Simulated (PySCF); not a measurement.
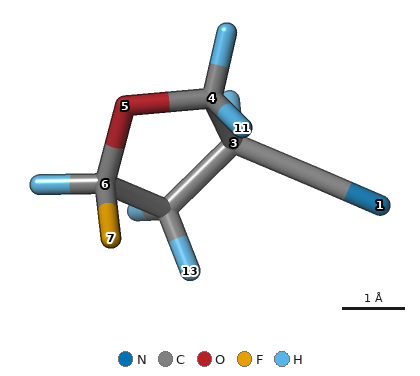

**Figure 1.** The structure (stick view, seen at an oblique angle; atoms are numbered from 1 in the order of the input). Bond lengths as drawn: C–C 1.44 to 1.55 Å, C–F 1.39 Å, C–H 1.09 to 1.10 Å, C–N 1.14 Å and C–O 1.37 to 1.42 Å.

**Spin–spin coupling calculation of C$_{5}$H$_{6}$FNO**

System: C$_{5}$H$_{6}$FNO.
Method: CAM-B3LYP/STO-3G indirect spin-spin coupling, non-relativistic, gas phase (PySCF 2.14.0).

The geometry comes from this level: GFN2-xTB. It belongs to a series of runs on one base structure; here: CAM-B3LYP/STO-3G; aux def2-universal-jkfit. Figures and captions count atoms from 1; the log counts them from 0 in places.

Log:
```
final grid: 122080 points
cycle   1  E = -417.9215828071  dE =  1.754e+00  |g| = 8.254e-01  |ddm| = 5.105e+00
cycle   2  E = -417.8117342138  dE =  1.098e-01  |g| = 1.114e+00  |ddm| = 2.090e+00
cycle   3  E = -418.1313856091  dE = -3.197e-01  |g| = 1.889e-01  |ddm| = 1.234e+00
cycle   4  E = -418.1407091126  dE = -9.324e-03  |g| = 2.998e-02  |ddm| = 2.158e-01
cycle   5  E = -418.1409719418  dE = -2.628e-04  |g| = 4.491e-03  |ddm| = 4.453e-02
cycle   6  E = -418.1409788608  dE = -6.919e-06  |g| = 1.368e-03  |ddm| = 8.559e-03
cycle   7  E = -418.1409794367  dE = -5.758e-07  |g| = 3.043e-04  |ddm| = 2.133e-03
cycle   8  E = -418.1409794713  dE = -3.466e-08  |g| = 5.397e-05  |ddm| = 6.387e-04
cycle   9  E = -418.1409794723  dE = -1.017e-09  |g| = 1.800e-05  |ddm| = 1.098e-04
cycle  10  E = -418.1409794725  dE = -1.170e-10  |g| = 1.858e-06  |ddm| = 2.943e-05
converged SCF energy = -418.1409794725

Indirect spin-spin couplings (Hz)
  i      j    bonds     total        FC       PSO       DSO        SD
  0 N    1 C    1     -1.005     3.370    -0.280    -0.075    -4.019
  0 N    2 C    2      2.083     1.757     0.274     0.050     0.003
  0 N    3 C    3     -0.319    -0.340     0.020     0.018    -0.017
  0 N    7 C    3     -0.302    -0.327     0.010     0.019    -0.004
  0 N    8 H    3     -0.579    -0.864     0.034     0.171     0.079
  0 N    9 H    4      0.212     0.029     0.082     0.093     0.009
  0 N   10 H    4      0.209     0.060     0.180     0.010    -0.042
  0 N   12 H    4      0.210     0.068     0.196     0.001    -0.055
  0 N   13 H    4      0.219     0.022     0.061     0.112     0.023
  1 C    2 C    1     43.953    44.973    -1.351     0.331         -
  1 C    3 C    2     -2.339    -2.422     0.006     0.077         -
  1 C    4 O    3      0.218     0.210    -0.012     0.021         -
  1 C    5 C    3      1.149     1.137     0.025    -0.013         -
  1 C    6 F    4      0.329     0.184     0.200    -0.019    -0.036
  1 C    7 C    2     -2.600    -2.649    -0.021     0.069         -
  1 C    8 H    2     -7.769    -7.817    -0.040     0.088         -
  1 C    9 H    3      0.694     0.650     0.074    -0.030         -
  1 C   10 H    3      2.329     1.947     0.031     0.351         -
  1 C   11 H    4     -0.387    -0.189     0.111    -0.309         -
  1 C   12 H    3      3.551     3.139     0.030     0.381         -
  1 C   13 H    3      1.218     1.249     0.087    -0.118         -
  2 C    3 C    1     24.142    24.455    -0.613     0.300         -
  2 C    4 O    2      0.316     0.080     0.274    -0.038         -
  2 C    5 C    2     -0.737    -0.748    -0.077     0.088         -
  2 C    6 F    3      0.031    -0.420     0.674    -0.082    -0.140
  2 C    7 C    1     27.267    27.596    -0.618     0.290         -
  2 C    8 H    1    114.719   113.601    -0.149     1.267         -
  2 C    9 H    2     -2.490    -2.481     0.000    -0.009         -
  2 C   10 H    2     -2.758    -2.766    -0.065     0.074         -
  2 C   11 H    3      2.012     2.228     0.104    -0.320         -
  2 C   12 H    2     -3.781    -3.775    -0.055     0.049         -
  2 C   13 H    2     -3.586    -3.595    -0.008     0.017         -
  3 C    4 O    1     18.284    17.114     1.354    -0.184         -
  3 C    5 C    2     -0.998    -0.819    -0.223     0.044         -
  3 C    6 F    3     -0.531    -0.640     0.292    -0.010    -0.173
  3 C    7 C    2     -0.750    -0.710    -0.095     0.055         -
  3 C    8 H    2     -4.642    -4.622    -0.072     0.051         -
  3 C    9 H    1    117.252   116.449    -0.358     1.161         -
  3 C   10 H    1    115.654   114.801    -0.394     1.247         -
  3 C   11 H    3      5.425     5.966     0.032    -0.574         -
  3 C   12 H    3      0.326     0.487     0.009    -0.170         -
  3 C   13 H    3      1.522     1.802     0.071    -0.352         -
  4 O    5 C    1     20.004    17.427     2.796    -0.220         -
  4 O    6 F    2    -20.069    -0.299   -13.471    -0.064    -6.236
  4 O    7 C    2      0.612     0.264     0.371    -0.023         -
  4 O    8 H    3      0.230     0.144     0.066     0.020         -
  4 O    9 H    2     -7.649    -7.331    -0.307    -0.011         -
  4 O   10 H    2     -1.860    -1.599    -0.251    -0.009         -
  4 O   11 H    2    -10.769   -10.867     0.109    -0.011         -
  4 O   12 H    3      0.480     0.220     0.060     0.199         -
  4 O   13 H    3      0.203    -0.004     0.084     0.124         -
  5 C    6 F    1   -230.112  -215.778   -20.010     1.435     4.241
  5 C    7 C    1     25.891    26.319    -0.759     0.331         -
  5 C    8 H    3      0.381     0.458     0.045    -0.122         -
  5 C    9 H    3      4.391     4.879     0.032    -0.520         -
  5 C   10 H    3     -0.278    -0.117    -0.164     0.003         -
  5 C   11 H    1    126.495   125.122    -0.224     1.596         -
  5 C   12 H    2     -4.268    -4.445     0.012     0.166         -
  5 C   13 H    2     -2.669    -2.782    -0.023     0.136         -
  6 F    7 C    2     11.010     8.977     0.992     0.142     0.900
  6 F    8 H    4      0.485     0.321     1.674    -1.473    -0.037
  6 F    9 H    4      0.269     0.548     1.371    -1.547    -0.103
  6 F   10 H    4      2.082     1.123     0.332     0.861    -0.233
  6 F   11 H    2     28.738    25.407     6.760    -0.102    -3.327
  6 F   12 H    3     -3.499    -4.358     0.482     1.066    -0.688
  6 F   13 H    3      0.511    -0.331     2.398    -1.325    -0.232
  7 C    8 H    2     -4.702    -4.659    -0.061     0.018         -
  7 C    9 H    3      2.450     2.766     0.097    -0.413         -
  7 C   10 H    3      0.312     0.377    -0.002    -0.063         -
  7 C   11 H    2      0.467     0.573    -0.059    -0.048         -
  7 C   12 H    1    110.252   109.396    -0.306     1.162         -
  7 C   13 H    1    111.624   110.845    -0.299     1.079         -
  8 H    9 H    3      5.379     5.025    -0.148     0.503         -
  8 H   10 H    3      6.674     8.456     0.543    -2.325         -
  8 H   11 H    4     -0.774    -0.032     0.221    -0.963         -
  8 H   12 H    3      4.681     6.251     0.490    -2.059         -
  8 H   13 H    3      7.787     7.249    -0.230     0.768         -
  9 H   10 H    2     -9.769    -8.436     0.383    -1.717         -
  9 H   11 H    4     -1.885    -0.173     0.316    -2.028         -
  9 H   12 H    4     -1.841    -0.323     0.453    -1.971         -
  9 H   13 H    4     -1.029     0.193     0.358    -1.580         -
 10 H   11 H    4     -2.242    -0.387     0.380    -2.235         -
 10 H   12 H    4     -0.184    -0.166    -0.012    -0.006         -
 10 H   13 H    4     -1.800    -0.284     0.472    -1.987         -
 11 H   12 H    3      0.759     1.919     0.335    -1.495         -
 11 H   13 H    3      3.767     3.324    -0.163     0.606         -
 12 H   13 H    2    -13.574   -12.240     0.428    -1.762         -
```

This output came from the following input.

Input:
```
{"job": {"kind": "j", "xc": "CAM-B3LYP", "basis": "STO-3G", "scf": {"aux": "def2-universal-jkfit"}}, "charge": 0, "multiplicity": 1}
N      2.385653    -2.048484    -0.096185
C      1.622440    -1.234373    -0.339930
C      0.651823    -0.212321    -0.636975
C      0.791739     1.016578     0.289090
O     -0.518259     1.552271     0.365856
C     -1.391848     0.497535     0.438953
F     -1.537129     0.096451     1.758662
C     -0.797004    -0.671516    -0.366358
H      0.770400     0.090981    -1.682029
H      1.446748     1.791342    -0.107322
H      1.139059     0.711848     1.284633
H     -2.386744     0.827344     0.121555
H     -0.828447    -1.579688     0.236243
H     -1.349109    -0.838441    -1.288360
```

The first line tells a small driver script what to run in PySCF; the rest is the geometry in Å.

Launched with:
```bash
OMP_NUM_THREADS=1 python <driver script> task.json out
```

Summary:

| quantity | value |
| --- | --- |
| outcome | converged |
| total energy | −418.140979 hartree |
| HOMO | −6.56 eV |
| LUMO | 5.34 eV |
| dipole moment | 2.49 D |
| hardware | 1 CPU thread, shared host |
| wall time | 8.3 s |
| peak memory | 0.65 GiB |

Remarks:

Settings chosen away from the usual ones: CAM-B3LYP/STO-3G; aux def2-universal-jkfit.

Hardware: one thread of Intel Xeon Platinum 8488C. The machine was shared with other jobs.
